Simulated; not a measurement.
# Geometry relaxation of CH7FGaN (part 2 of 2)

CH7FGaN; RKS PBE0-D4/def2-TZVP. The geometry is a transition state displaced along its imaginary mode. The reaction was set up to form Ga1–F6 and H2–H5 and to break Ga1–H2 and H5–F6 (atoms counted from 1 in the order of the input); sticks are drawn by distance alone.

Geometry of the input (Å):
```
Ga 0.0752  -0.1796  0.1832
H  1.1302  0.9286  1.3797
C  0.1618  0.5348  -1.6352
N  -1.4237  -0.5547  1.1873
H  1.4043  0.3665  1.3121
F  1.5966  -1.0461  0.7601
H  1.2077  0.5813  -1.9367
H  -0.3010  1.5129  -1.7644
H  -0.3554  -0.1749  -2.2873
H  -1.2971  -0.9850  2.0937
H  -2.1986  -0.9838  0.7075
```

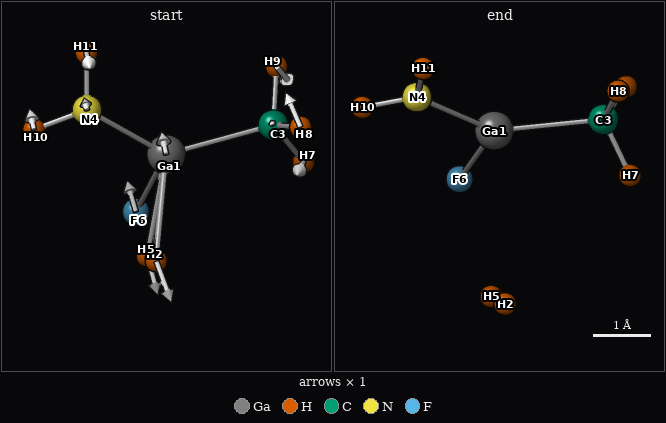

Fig. 1: Before (left) and after (right) the relaxation, at one scale (ball-and-stick view, seen at a tilt). The white arrows give the displacements, at true length. The atom that moves furthest after the best rigid fit is H2 (0.81 Å). By element the largest moves are H 0.81 Å, F 0.64 Å, Ga 0.49 Å, N 0.27 Å, C 0.12 Å. Among the contacts that change: Ga1–H2 1.942 → 3.163 Å, Ga1–H5 1.827 → 2.924 Å, H2–H5 0.629 → 0.748 Å, Ga1–F6 1.843 → 1.769 Å. Among the angles that change: Ga1–N4–H11 116.9° → 124.9°, Ga1–N4–H10 118.2° → 122.4°, Ga1–C3–H8 114.8° → 111.6°. After 46 geometry steps the energy has fallen by 29.3 kcal/mol. The largest force component goes from 7.5 to 0.003 eV/Å. The line search rejected the trial steps at points 11, 13, 17, 41 (counted from 0) and went back. (Atoms are counted from 1 in the order of the input.)

```
mean field -57727.07974322 eV, -2121.4310517433 hartree, gradient 3.9e-5 eV, S^2 0.000000; 1 other end points of the search recorded, 0 dependent functions left out
the calculation of the forces begins
reference -57727.07977662 eV, -2121.4310529706 hartree; 30, 30 occupied and 153, 153 virtual orbitals, 1212 factors
Total energy: -57727.22731717 eV, -2121.4364749860 hartree
Atom 0 at    -0.085736    -0.591652    -0.010972 Å, force     0.001338    -0.000895    -0.000869 eV/Å
Atom 1 at     1.643559     1.547688     1.549376 Å, force     0.000160    -0.000577    -0.000209 eV/Å
Atom 2 at     0.096661     0.428525    -1.653753 Å, force     0.000659     0.001736    -0.001772 eV/Å
Atom 3 at    -1.498144    -0.823484     1.086063 Å, force    -0.002988    -0.000612     0.002743 eV/Å
Atom 4 at     1.942278     0.862588     1.512056 Å, force    -0.000142     0.000563     0.000094 eV/Å
Atom 5 at     1.312433    -1.511096     0.563411 Å, force    -0.000576     0.000380    -0.000205 eV/Å
Atom 6 at     0.931487     1.124907    -1.560018 Å, force    -0.002271    -0.001452    -0.000404 eV/Å
Atom 7 at    -0.810221     0.988924    -1.881998 Å, force     0.002530    -0.001487     0.000342 eV/Å
Atom 8 at     0.313495    -0.245520    -2.484381 Å, force    -0.000653     0.001691     0.002089 eV/Å
Atom 9 at    -1.448152    -1.386852     1.917342 Å, force     0.001155     0.000550    -0.001022 eV/Å
Atom 10 at    -2.397658    -0.393928     0.962874 Å, force     0.000788     0.000103    -0.000788 eV/Å
Dipole moment:    -0.472831     0.317248    -0.156635 e Å
```

Trajectory as extended XYZ (Å, eV, eV/Å), 10 of the 47 frames kept, from step=1 to step=47:
```
11
Properties=species:S:1:pos:R:3:forces:R:3 step=1 energy=-57725.95801
Ga    0.0752   -0.1796    0.1832   -0.5100  -0.8316  -0.4497
H     1.1302    0.9286    1.3797   -3.3073   7.4586   1.1789
C     0.1618    0.5348   -1.6352    0.0394  -0.1443   0.1552
N    -1.4237   -0.5547    1.1873    0.4553   0.1401   0.0194
H     1.4043    0.3665    1.3121    3.5106  -5.3294  -0.0306
F     1.5966   -1.0461    0.7601   -0.1254  -1.4216  -0.7290
H     1.2077    0.5813   -1.9367    0.0096   0.0380  -0.0682
H    -0.3010    1.5129   -1.7644   -0.0059  -0.0023   0.1000
H    -0.3554   -0.1749   -2.2873    0.0328   0.0508  -0.0268
H    -1.2971   -0.9850    2.0937   -0.0003  -0.0352  -0.1527
H    -2.1986   -0.9838    0.7075   -0.0990   0.0769   0.0035
11
Properties=species:S:1:pos:R:3:forces:R:3 step=6 energy=-57727.21096
Ga    0.0069   -0.5757    0.0099    0.0501  -0.1497   0.0459
H     1.2315    1.5957    1.5889    0.0198  -0.0305  -0.0077
C     0.1565    0.4063   -1.6640    0.0158   0.0255   0.0235
N    -1.3905   -0.7275    1.1629   -0.1009  -0.0915  -0.1089
H     1.7157    1.0240    1.5655   -0.0161   0.0240  -0.0024
F     1.4170   -1.4922    0.5851   -0.1433   0.1358  -0.0437
H     1.2073    0.5156   -1.9342   -0.0183   0.0045   0.0012
H    -0.2930    1.3962   -1.5646    0.0114  -0.0118  -0.0154
H    -0.3574   -0.1210   -2.4715    0.0146   0.0002   0.0502
H    -1.3549   -1.4405    1.8768   -0.0050   0.0764  -0.0381
H    -2.3391   -0.5808    0.8452    0.1719   0.0170   0.0953
11
Properties=species:S:1:pos:R:3:forces:R:3 step=11 energy=-57727.22390
Ga   -0.0259   -0.6002    0.0168    0.0194   0.0003   0.0063
H     1.3689    1.6477    1.4903   -0.0088   0.0234  -0.0010
C     0.1570    0.4187   -1.6279    0.0001  -0.0020   0.0017
N    -1.4563   -0.8623    1.0857    0.0025   0.0008  -0.0293
H     1.7933    1.0319    1.4855    0.0085  -0.0190   0.0015
F     1.3957   -1.4457    0.6466   -0.0197  -0.0023  -0.0073
H     1.2134    0.5719   -1.8481   -0.0024   0.0050   0.0000
H    -0.3348    1.3886   -1.5389    0.0010   0.0020  -0.0016
H    -0.2985   -0.1182   -2.4621    0.0006  -0.0011  -0.0003
H    -1.4255   -1.4855    1.8737   -0.0044  -0.0017   0.0235
H    -2.3873   -0.5466    0.8785    0.0031  -0.0053   0.0065
11
Properties=species:S:1:pos:R:3:forces:R:3 step=16 energy=-57727.22487
Ga   -0.0352   -0.6087    0.0151   -0.0025   0.0007   0.0008
H     1.4331    1.6751    1.4531    0.0091  -0.0173   0.0019
C     0.1538    0.4227   -1.6208    0.0012   0.0045  -0.0012
N    -1.4792   -0.9121    1.0528   -0.0089  -0.0047   0.0142
H     1.8021    1.0248    1.4956   -0.0083   0.0168  -0.0017
F     1.3789   -1.4623    0.6484    0.0014  -0.0020  -0.0009
H     1.2090    0.6191   -1.8112   -0.0043   0.0002   0.0006
H    -0.3787    1.3720   -1.5448    0.0012  -0.0042  -0.0021
H    -0.2555   -0.1304   -2.4684    0.0024   0.0003   0.0027
H    -1.4361   -1.4763    1.8843    0.0023   0.0084  -0.0124
H    -2.3923   -0.5239    0.8959    0.0065  -0.0028  -0.0018
11
Properties=species:S:1:pos:R:3:forces:R:3 step=21 energy=-57727.22528
Ga   -0.0415   -0.6050    0.0131   -0.0035  -0.0059  -0.0075
H     1.4577    1.6548    1.4680    0.0008  -0.0028  -0.0001
C     0.1467    0.4252   -1.6239   -0.0046   0.0163  -0.0240
N    -1.4805   -0.8936    1.0619    0.0025   0.0046  -0.0027
H     1.8257    1.0036    1.4940   -0.0006   0.0015   0.0003
F     1.3673   -1.4782    0.6311    0.0024   0.0033   0.0016
H     1.1929    0.6991   -1.7675   -0.0311  -0.0068   0.0023
H    -0.4605    1.3319   -1.5882    0.0205  -0.0295  -0.0030
H    -0.1765   -0.1689   -2.4823    0.0153   0.0203   0.0290
H    -1.4378   -1.4628    1.8895   -0.0033  -0.0007  -0.0006
H    -2.3936   -0.5059    0.9042    0.0015  -0.0001   0.0048
11
Properties=species:S:1:pos:R:3:forces:R:3 step=27 energy=-57727.22600
Ga   -0.0514   -0.6016    0.0034   -0.0041  -0.0023   0.0020
H     1.4891    1.6153    1.4929    0.0033  -0.0054   0.0002
C     0.1339    0.4278   -1.6338   -0.0030   0.0204  -0.0424
N    -1.4806   -0.8706    1.0706   -0.0048   0.0024   0.0050
H     1.8515    0.9603    1.5031   -0.0028   0.0043   0.0001
F     1.3513   -1.5010    0.5974    0.0013   0.0014   0.0004
H     1.1430    0.8403   -1.6954   -0.0545  -0.0188  -0.0020
H    -0.5924    1.2427   -1.6748    0.0437  -0.0463  -0.0029
H    -0.0246   -0.2210   -2.4999    0.0136   0.0445   0.0446
H    -1.4347   -1.4370    1.8999    0.0059  -0.0045   0.0014
H    -2.3852   -0.4550    0.9368    0.0015   0.0042  -0.0063
11
Properties=species:S:1:pos:R:3:forces:R:3 step=32 energy=-57727.22662
Ga   -0.0607   -0.5964   -0.0009    0.0023  -0.0079  -0.0025
H     1.5332    1.5925    1.5151    0.0011  -0.0026   0.0001
C     0.1212    0.4272   -1.6420    0.0057   0.0129  -0.0136
N    -1.4793   -0.8406    1.0860    0.0061   0.0009  -0.0082
H     1.8759    0.9272    1.5122   -0.0006   0.0022  -0.0003
F     1.3419   -1.5019    0.5848   -0.0031   0.0037   0.0000
H     1.0915    0.9261   -1.6555   -0.0199  -0.0076  -0.0011
H    -0.6681    1.1745   -1.7356    0.0136  -0.0135  -0.0004
H     0.0716   -0.2405   -2.5051    0.0013   0.0109   0.0177
H    -1.4368   -1.4232    1.9044   -0.0075   0.0046  -0.0024
H    -2.3903   -0.4448    0.9366    0.0010  -0.0035   0.0106
11
Properties=species:S:1:pos:R:3:forces:R:3 step=37 energy=-57727.22707
Ga   -0.0717   -0.5962   -0.0084   -0.0007   0.0044  -0.0007
H     1.5752    1.5666    1.5351    0.0008  -0.0004   0.0000
C     0.1099    0.4280   -1.6489    0.0044   0.0044  -0.0164
N    -1.4890   -0.8403    1.0798   -0.0106  -0.0015   0.0132
H     1.9044    0.8948    1.5137   -0.0004   0.0001   0.0001
F     1.3274   -1.5121    0.5685    0.0026  -0.0016   0.0003
H     1.0187    1.0308   -1.6050   -0.0177  -0.0096  -0.0005
H    -0.7471    1.0834   -1.8095    0.0150  -0.0110   0.0008
H     0.1967   -0.2505   -2.5004   -0.0018   0.0143   0.0143
H    -1.4376   -1.3979    1.9150    0.0044  -0.0005  -0.0063
H    -2.3870   -0.4066    0.9600    0.0042   0.0013  -0.0049
11
Properties=species:S:1:pos:R:3:forces:R:3 step=42 energy=-57727.22723 accepted=F
Ga   -0.0810   -0.5926   -0.0087   -0.0035  -0.0098  -0.0045
H     1.6193    1.5553    1.5394    0.0006  -0.0036  -0.0004
C     0.1022    0.4292   -1.6505   -0.0032   0.0011   0.0060
N    -1.4938   -0.8247    1.0881    0.0052   0.0028  -0.0047
H     1.9286    0.8745    1.5096   -0.0003   0.0023   0.0004
F     1.3147   -1.5183    0.5618    0.0001   0.0060   0.0024
H     0.9617    1.0963   -1.5709    0.0022   0.0031  -0.0017
H    -0.7900    1.0204   -1.8577   -0.0004   0.0015   0.0002
H     0.2784   -0.2474   -2.4884    0.0021  -0.0032  -0.0027
H    -1.4445   -1.3914    1.9170   -0.0035  -0.0014   0.0007
H    -2.3955   -0.4012    0.9603    0.0005   0.0012   0.0044
11
Properties=species:S:1:pos:R:3:forces:R:3 step=47 energy=-57727.22728
Ga   -0.0857   -0.5917   -0.0110    0.0013  -0.0009  -0.0009
H     1.6436    1.5477    1.5494    0.0002  -0.0006  -0.0002
C     0.0967    0.4285   -1.6538    0.0007   0.0017  -0.0018
N    -1.4981   -0.8235    1.0861   -0.0030  -0.0006   0.0027
H     1.9423    0.8626    1.5121   -0.0001   0.0006   0.0001
F     1.3124   -1.5111    0.5634   -0.0006   0.0004  -0.0002
H     0.9315    1.1249   -1.5600   -0.0023  -0.0015  -0.0004
H    -0.8102    0.9889   -1.8820    0.0025  -0.0015   0.0003
H     0.3135   -0.2455   -2.4844   -0.0007   0.0017   0.0021
H    -1.4482   -1.3869    1.9173    0.0012   0.0006  -0.0010
H    -2.3977   -0.3939    0.9629    0.0008   0.0001  -0.0008
```

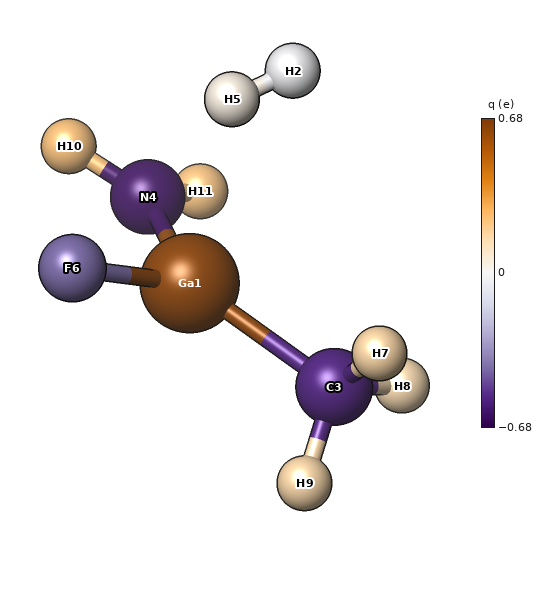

Fig. 2: Mulliken charges, as the colour of each atom (ball-and-stick view, seen at a tilt; atoms are numbered from 1 in the order of the input; Mulliken charges depend strongly on the basis). By element: Ga +0.65, H −0.02 to +0.25, C −0.56, N −0.64 and F −0.42 e.

Summary:

| quantity | value |
| --- | --- |
| outcome | converged |
| total energy | −57727.2273 eV |
| mean-field energy | −57727.0798 eV |
| dispersion energy | −0.1475 eV |
| SCF solution under orbital rotations | stable |
| largest force (length of the vector) at the end | 0.004 eV/Å |
| dipole moment | 2.84 D |
| wall time | 41 s (CPU time 4.3 min) |
| peak memory | 0.53 GiB |

Hardware used: 8 threads of Intel Xeon 6975P-C. The host was shared with other jobs. The program was a development build.
